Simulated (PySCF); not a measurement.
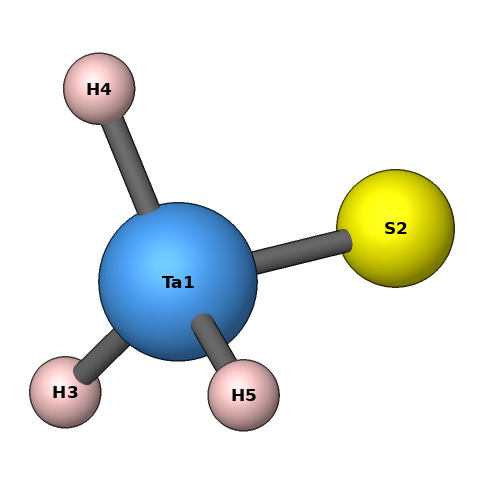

The questions are on atomic polar tensor charges. Charge 0, singlet. Computed geometry: PBE0/def2-TZVP with core potentials optimisation. Level of theory: RKS-based PBE0, Ta def2-TZVP with ECP60, S def2-TZVP, H def2-TZVP; scalar-relativistic core potentials; density fitting (PySCF 2.14.0).

List the atomic polar tensor charges.

```json
{"atom": "Ta1", "value (e)": "1.29"}
{"atom": "S2", "value (e)": "−0.47"}
{"atom": "H3", "value (e)": "−0.27"}
{"atom": "H4", "value (e)": "−0.27"}
{"atom": "H5", "value (e)": "−0.27"}
```

The search tried a few shapes and spins; others may lie lower.

The PySCF run behind this (5 atoms in its input) took 32 s on 4 threads (processor not recorded).
